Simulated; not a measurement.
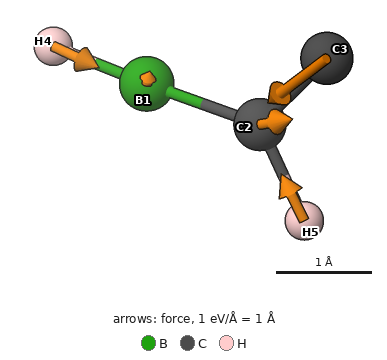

Starting geometry of C₂H₂B (charge +1) with the computed forces as orange arrows. Style: ball-and-stick. Shown at a tilt.

Computed with RKS PBE0-D4/def2-TZVP.

Input
```yaml
crystal:
  periodic: [false, false, false]
  atoms:
    - {symbol: B, position_ang: [-0.923906, 0.885843, 0.628277]}
    - {symbol: C, position_ang: [-0.252730, -0.137482, -0.144650]}
    - {symbol: C, position_ang: [1.068354, -0.384554, -0.195745]}
    - {symbol: H, position_ang: [-1.437803, 1.746811, 1.284377]}
    - {symbol: H, position_ang: [-0.811974, -0.857691, -0.809564]}
basis:
  gaussian: {orbitals: def2-TZVP}
total_charge: 1
hamiltonian: {xc: pbe0, dispersion: d4}
relax: {f_tol: 0.005, max_steps: 200}
```

Run as
```bash
dft run in.yaml --threads 2 --pin off --events-out ev --progress --plain --max-ram 4352MiB
```

Q: Is this structure relaxed? If not, where do the atoms go?

A: It isn't relaxed: the largest force vector, on C3, is 1.08 eV/Å. The final displacements follow the starting forces only in part (cosine between the two patterns 0.48). The atom that moves furthest after the best rigid fit is C3 (0.080 Å). By element the largest moves are C 0.080 Å, H 0.056 Å, B 0.028 Å. Near-neighbour distances that change, for instance: B1–H4 1.198 → 1.175 Å, C2–H5 1.129 → 1.106 Å, C2–C3 1.345 → 1.326 Å, B1–C2 1.447 → 1.434 Å. Among the angles between lasting bonds that change: B1–C2–C3 127.3° → 121.6°, C3–C2–H5 110.3° → 115.2°. After 5 geometry steps the energy has fallen by 3.47 kJ/mol. The largest force component goes from 1 to 0.0015 eV/Å.

Timing: the PBE0-D4/def2-TZVP run behind this (5 atoms in its input) took 8 s of wall time on 2 threads of Intel Xeon Platinum 8175M. The host was shared with other jobs. The program was a development build.
